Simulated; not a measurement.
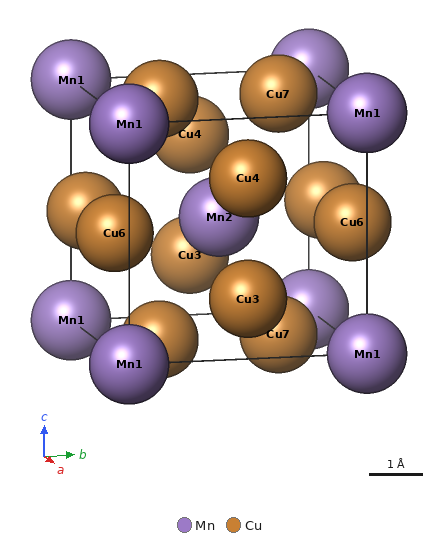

*The input geometry (spheres-only view of the cell of the calculation, seen slightly off an axis; atoms are numbered from 1 in the order of the input).*

Single-point calculation, with input and output: MnCu3 (part 1 of 2)

The run: single-point calculation of MnCu3 (Pm-3n, 8 atoms in the cell). Method and program: DFT r2SCAN, scalar-relativistic, plane waves, PAW, spin-polarised.

The structure was made by swapping elements on the sites of another compound; it need not be a known phase. It belongs to a series of runs on one base structure; here: A15 type (Pm-3n, No. 223). Figures and captions count atoms from 1; the log counts them from 0 in places.

### Input
```yaml
crystal:
  lattice:
    - [4.6573609367, 0.0, 0.0]
    - [0.0, 4.6573609367, 0.0]
    - [0.0, 0.0, 4.6573609367]
  atoms:
    - { symbol: Mn, position: [0.0, 0.0, 0.0], spin: 4.0 }
    - { symbol: Mn, position: [0.5, 0.5, 0.5], spin: 4.0 }
    - { symbol: Cu, position: [0.0, 0.5, 0.25] }
    - { symbol: Cu, position: [0.0, 0.5, 0.75] }
    - { symbol: Cu, position: [0.25, 0.0, 0.5] }
    - { symbol: Cu, position: [0.75, 0.0, 0.5] }
    - { symbol: Cu, position: [0.5, 0.75, 0.0] }
    - { symbol: Cu, position: [0.5, 0.25, 0.0] }
basis:
  ecutwfc: 500
kpoints:
  mp_grid: { grid: [4, 4, 4] }
hamiltonian:
  xc: r2scan
scf:
  occupations: { method: gaussian, width: 0.1 }
  lower_state_search: "off"
output:
  forces: true
  stress: true
  eigenvalues: true
  populations: true
magnetization:
  spin_polarized: true
```

Machine: 1 thread of Intel Xeon (Sapphire Rapids), 32 GiB of memory available, shared host.

Launch command:
```bash
dft run input.yaml --threads 1 --pin off --max-ram 3072MiB --backend cpu --events-out ev --progress --plain --runs-dir out
```

### Log
```
Engine: dft, x86_64-unknown-linux-gnu
Pseudopotentials: kind: paw
Pseudopotential: Mn, paw, valence charge 15, recommended cutoff 500 eV (meta_gga), Mn.paw
Pseudopotential: Cu, paw, valence charge 19, recommended cutoff 500 eV (meta_gga), Cu.paw
Functional definition: r2SCAN
  parameter k0 = 0.174
  parameter k1 = 0.065
  parameter a1 = 4.9479
  exchange = r2scan_x(k0 = k0, k1 = k1, a1 = a1)
  correlation = r2scan_c
Crystal: 8 atoms, lattice volume = 101.023 Å³
Basis set: ecut = 500 eV, 2553 PW (Γ), exchange–correlation on 144×144×144 points (64 copies of the dense FFT grid, shifted against one another)
Bands: 92, of which v1, the nominal top of the filled ones, is band 72 counted from 1 (71 counted from 0)
Symmetry: 48 space group operations
Space group: Pm-3n (ITA 223), of the structure as read, at distance tolerance 4.7e-5 Å
Magnetic group: BNS 223.104 (UNI 1606), of the structure as read, at distance tolerance 4.7e-5 Å
k-points: 10 of 64
Non-local potential: Mn, projectors of the file, l = 0: 3, l = 1: 2, l = 2: 3, l = 3: 1
Non-local potential: Cu, projectors of the file, l = 0: 3, l = 1: 2, l = 2: 3, l = 3: 1
PAW form: soft (Blöchl's): semilocal exchange-correlation on the pseudo side does not see the compensation charge
PAW frozen core: Mn, regenerated for the run's functional (the file was generated under x = pbe(κ = 0.804, μ = 0.2195149727645171), c = pbe(β = 0.06672455060314922))
PAW frozen core: Cu, regenerated for the run's functional (the file was generated under x = pbe(κ = 0.804, μ = 0.2195149727645171), c = pbe(β = 0.06672455060314922))
PAW one-centre angular grid: Mn, 590 points (default); XC on 160 Gauss nodes
PAW one-centre angular grid: Cu, 590 points (default); XC on 160 Gauss nodes
Initial density: superposition of atomic densities (chi_scale 0.1, normalization cell)
Starting moments: Σ|m| = 8 μB on 2 of 8 sites
Initial wavefunctions: pseudopotential atomic-orbital guess
Functional: x = r2scan, c = r2scan; τ floored in thin density (d = 2e-4 eV/Å³)
SCF iter   1: F=-47523.821962 eV  HF=-47602.854049 eV  |F-HF|=7.90e1  |Δ(HF+E_count)|=         —  Δρ=2.05e-1 (↑1.18e-1 ↓2.05e-1)  dr2=8.78e1  dr2_τ=1.68e-1  dr2_m=1.83e0  M=7.698 μB ∫|m|=8.039 μB  β_m=0.30  ethr=3.10e-3  ⟨swp⟩=4.1  Hψ=5547  notcnv=0  defer=16
preconditioner: auto → Kerker (q_TF=auto, 2.894 Å⁻¹)  [metal: Δε(μ)=0.023 eV  Ē_g=8.755 eV  σ=0.100 eV  W_gap=0.13  n_scr=32 (ndim 8)  ℏωp=33.0 eV  f_vac=0.000  D(μ)=4.31/eV (n_scr^D=32)]
spin=Collinear: Kerker preconditioning applied to the charge; magnetization (m = ρ↑ − ρ↓) channel mixes plain (no charge-response kernel on spin).
SCF iter   2: F=-47589.193156 eV  HF=-47596.687248 eV  |F-HF|=7.49e0  |Δ(HF+E_count)|=    6.17e0  Δρ=4.58e-2 (↑4.06e-2 ↓4.58e-2)  dr2=3.79e0  dr2_τ=8.66e-2  dr2_m=6.83e-2  M=8.154 μB ∫|m|=8.851 μB  β_m=0.30  ethr=3.10e-3  ⟨swp⟩=3.0  Hψ=3996  notcnv=0  defer=204  κ⁻¹=1.0e0(r=1)
SCF iter   3: F=-47594.489034 eV  HF=-47595.538028 eV  |F-HF|=1.05e0  |Δ(HF+E_count)|=    1.15e0  Δρ=2.89e-2 (↑1.78e-2 ↓2.89e-2)  dr2=1.89e0  dr2_τ=9.53e-3  dr2_m=7.50e-2  M=8.078 μB ∫|m|=8.898 μB  β_m=0.30  ethr=2.63e-3  ⟨swp⟩=2.6  Hψ=3169  notcnv=0  defer=212  κ⁻¹=4.2e-4(r=2)
SCF iter   4: F=-47594.831134 eV  HF=-47595.111594 eV  |F-HF|=2.80e-1  |Δ(HF+E_count)|=   4.26e-1  Δρ=1.59e-2 (↑1.59e-2 ↓1.41e-2)  dr2=5.81e-1  dr2_τ=3.65e-3  dr2_m=9.10e-2  M=8.070 μB ∫|m|=8.993 μB  β_m=1.20  ethr=1.31e-3  ⟨swp⟩=2.2  Hψ=2643  notcnv=0  defer=212
Mixer restart at iter 4: flushing history
spin-set hold released at iteration 4 (the charge has settled, or the pull on large starting moments outlasts its swing): the magnetisation degrees of freedom join the quasi-Newton model from the next iteration; the mixer history was flushed
SCF iter   5: F=-47595.247326 eV  HF=-47595.128307 eV  |F-HF|=1.19e-1  |Δ(HF+E_count)|=   1.67e-2  Δρ=6.87e-3 (↑6.87e-3 ↓6.83e-3)  dr2=9.45e-2  dr2_τ=1.04e-3  dr2_m=7.09e-4  M=8.069 μB ∫|m|=9.224 μB  β_m=1.20  ethr=4.04e-4  ⟨swp⟩=2.1  Hψ=2508  notcnv=0  defer=212  κ⁻¹=1.0e0(r=1)
SCF iter   6: F=-47595.280809 eV  HF=-47595.199438 eV  |F-HF|=8.14e-2  |Δ(HF+E_count)|=   7.11e-2  Δρ=5.38e-3 (↑4.98e-3 ↓5.38e-3)  dr2=5.92e-2  dr2_τ=3.48e-4  dr2_m=6.53e-4  M=8.077 μB ∫|m|=9.283 μB  β_m=1.20  ethr=6.56e-5  ⟨swp⟩=2.0  Hψ=2701  notcnv=0  defer=212  κ⁻¹=1.3e-2(r=2)
SCF iter   7: F=-47595.316855 eV  HF=-47595.315543 eV  |F-HF|=1.31e-3  |Δ(HF+E_count)|=   1.16e-1  Δρ=4.19e-3 (↑3.65e-3 ↓4.19e-3)  dr2=2.85e-2  dr2_τ=1.39e-4  dr2_m=1.44e-4  M=8.089 μB ∫|m|=9.373 μB  β_m=1.20  ethr=4.11e-5  ⟨swp⟩=2.0  Hψ=3335  notcnv=0  defer=212  κ⁻¹=5.1e-3(r=3)
SCF iter   8: F=-47595.319790 eV  HF=-47595.318607 eV  |F-HF|=1.18e-3  |Δ(HF+E_count)|=   3.06e-3  Δρ=3.22e-3 (↑3.06e-3 ↓3.22e-3)  dr2=1.81e-2  dr2_τ=9.09e-5  dr2_m=3.41e-5  M=8.089 μB ∫|m|=9.365 μB  β_m=1.20  ethr=1.98e-5  ⟨swp⟩=1.0  Hψ=2031  notcnv=0  defer=212  κ⁻¹=6.9e-4(r=4)
SCF iter   9: F=-47595.323665 eV  HF=-47595.323883 eV  |F-HF|=2.18e-4  |Δ(HF+E_count)|=   5.28e-3  Δρ=8.79e-4 (↑6.61e-4 ↓8.79e-4)  dr2=1.29e-3  dr2_τ=9.29e-6  dr2_m=1.76e-5  M=8.088 μB ∫|m|=9.369 μB  β_m=1.20  ethr=1.26e-5  ⟨swp⟩=2.2  Hψ=2703  notcnv=0  defer=212  κ⁻¹=1.5e-4(r=5)
SCF iter  10: F=-47595.324291 eV  HF=-47595.323730 eV  |F-HF|=5.61e-4  |Δ(HF+E_count)|=   1.53e-4  Δρ=5.88e-4 (↑4.56e-4 ↓5.88e-4)  dr2=5.49e-4  dr2_τ=2.55e-6  dr2_m=5.48e-6  M=8.087 μB ∫|m|=9.371 μB  β_m=1.20  ethr=8.96e-7  ⟨swp⟩=2.0  Hψ=2771  notcnv=0  defer=212  κ⁻¹=7.3e-5(r=6)
SCF iter  11: F=-47595.324363 eV  HF=-47595.323993 eV  |F-HF|=3.71e-4  |Δ(HF+E_count)|=   2.63e-4  Δρ=3.97e-4 (↑3.42e-4 ↓3.97e-4)  dr2=2.61e-4  dr2_τ=1.91e-6  dr2_m=1.39e-6  M=8.088 μB ∫|m|=9.372 μB  β_m=1.20  ethr=3.81e-7  ⟨swp⟩=1.0  Hψ=1761  notcnv=0  defer=212  κ⁻¹=3.2e-6(r=7)
SCF iter  12: F=-47595.324432 eV  HF=-47595.324378 eV  |F-HF|=5.38e-5  |Δ(HF+E_count)|=   3.85e-4  Δρ=2.08e-4 (↑1.52e-4 ↓2.08e-4)  dr2=7.99e-5  dr2_τ=1.98e-7  dr2_m=1.37e-6  M=8.089 μB ∫|m|=9.377 μB  β_m=1.20  ethr=1.81e-7  ⟨swp⟩=2.0  Hψ=3141  notcnv=0  defer=212  κ⁻¹=3.0e-7(r=8)
SCF iter  13: F=-47595.324466 eV  HF=-47595.324445 eV  |F-HF|=2.09e-5  |Δ(HF+E_count)|=   6.72e-5  Δρ=5.01e-5 (↑4.81e-5 ↓5.01e-5)  dr2=7.22e-6  dr2_τ=2.72e-8  dr2_m=5.92e-8  M=8.089 μB ∫|m|=9.375 μB  β_m=1.20  ethr=5.55e-8  ⟨swp⟩=1.9  Hψ=2094  notcnv=0  defer=212  κ⁻¹=2.5e-6(r=8)
SCF iter  14: F=-47595.324472 eV  HF=-47595.324471 eV  |F-HF|=9.62e-7  |Δ(HF+E_count)|=   2.61e-5  Δρ=2.24e-5 (↑1.83e-5 ↓2.24e-5)  dr2=1.27e-6  dr2_τ=8.40e-9  dr2_m=2.23e-8  M=8.089 μB ∫|m|=9.374 μB  β_m=1.20  ethr=5.01e-9  ⟨swp⟩=2.0  Hψ=3011  notcnv=0  defer=212  κ⁻¹=1.6e-6(r=8)
SCF iter  15: F=-47595.324472 eV  HF=-47595.324471 eV  |F-HF|=1.22e-6  |Δ(HF+E_count)|=   4.04e-8  Δρ=8.19e-6 (↑7.73e-6 ↓8.19e-6)  dr2=1.78e-7  dr2_τ=9.50e-10  dr2_m=5.53e-9  M=8.088 μB ∫|m|=9.373 μB  β_m=1.20  ethr=8.79e-10  ⟨swp⟩=2.0  Hψ=3013  notcnv=0  defer=212  κ⁻¹=1.1e-6(r=8)
SCF iter  16: F=-47595.324472 eV  HF=-47595.324472 eV  |F-HF|=5.66e-7  |Δ(HF+E_count)|=   7.14e-7  Δρ=1.22e-5 (↑9.15e-6 ↓1.22e-5)  dr2=3.40e-7  dr2_τ=8.33e-10  dr2_m=7.46e-9  M=8.088 μB ∫|m|=9.373 μB  β_m=1.20  ethr=6.94e-11  ⟨swp⟩=9.4  Hψ=8185  notcnv=0  κ⁻¹=1.9e-7(r=8)
SCF iter  17: F=-47595.324473 eV  HF=-47595.324473 eV  |F-HF|=2.83e-8  |Δ(HF+E_count)|=   6.81e-7  Δρ=2.95e-6 (↑2.62e-6 ↓2.95e-6)  dr2=2.12e-8  dr2_τ=1.33e-10  dr2_m=2.31e-10  M=8.088 μB ∫|m|=9.374 μB  ethr=6.94e-11  ⟨swp⟩=3.0  Hψ=7250  notcnv=0
SCF 1 converged in 17 iterations: F = -47595.324473 eV  dr2 = 2.12e-8
  greatest PAW one-centre occupation: 1.004 electrons in one spin orbital (limit 2), on the Mn atom at site 1 (counted from 0), in its partial waves of l = 1
```

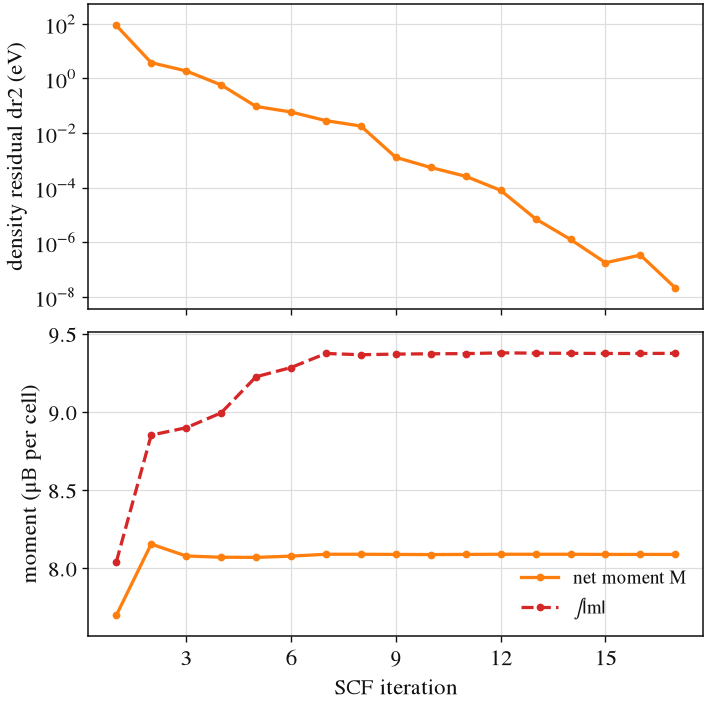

*Convergence of the self-consistent field: density residual dr2 and magnetic moment against the SCF iteration.*

The residual falls almost steadily, with no more than small rises. The net moment goes from 7.7 to 8.1 μB per cell.

```
this state was not tested for a lower state beside it, because the mixer in use, unlike msr1, does not test its closes by its own steps (another_mixer; see scf.mixing.algorithm and scf.lower_state_search)
SCF converged after 17 iterations
Magnetization: 8.0885 μB (76.0442 up, 67.9558 down)
Absolute magnetization: 9.3992 μB (∫|ρ↑−ρ↓|, with the PAW one-centre terms)
Spin contamination: 0.6485 ħ² per cell (⟨S²⟩ above its minimum at these occupations)
Per-site moments (μB) at R_I (Å): [(3.8984284341689808, 1.0739618639282462), (3.8984284341689825, 1.0739618639282462), (0.07400097419235152, 0.960580693194375), (0.07400097419235167, 0.960580693194375), (0.07400097419235185, 0.960580693194375), (0.074000974192351, 0.960580693194375), (0.07400097419235245, 0.960580693194375), (0.07400097419235167, 0.960580693194375)]
Free energy (F): -47595.324473 eV
Harris-Foulkes:  -47595.324473 eV  (|F-HF|=2.83e-8)
Internal energy: -47595.317876 eV  (E = F + TS)
E sigma→0 (E₀):  -47595.321174 eV
Entropy (-TS):   -0.006597 eV (-0.825 meV/atom)
Fermi energy:    15.945691 eV
--- Per-component energies (eV) ---
  E_band       = -2895.059523
  E_kinetic    = 2398.264961
  E_local      = -28894.186455  (includes V_loc(G=0)·N_el)
  E_nonlocal   = 2864.925234
  E_hartree    = 12652.653271
  E_xc         = -719.116554
  E_vxc        = -1067.498735  (∫ρ·V_xc dr)
  E_paw        = -12692.329459  (= ΣΔE_a)
  E_vpaw       = -3578.374917  (= ΣTr[D̂ρ^β])
  E_aug_tail   = 0.000806  (compensation charges beyond the density's cutoff)
  E_vtau       = 76.475893  (kinetic-family band-sum trace: ∫τ·v_τ [+ j·A + Jᵃ·Aᵃ] dr)
  E_ewald      = -23203.156945
  E_core_change = -2.372734  (= ΣΔE_core)
  E_smearing   = -0.006597  (= −TS)
  E_closure    = 0.000000  (closes the sum)
  Σ components = -47595.324473   (vs F -47595.324473, Δ=0.00e0)
```

Cost: the r2SCAN single point behind this (8 atoms in its input) took 30 s on one thread of Intel Xeon Platinum 8488C (Sapphire Rapids). The machine was shared, and the program was a development build.
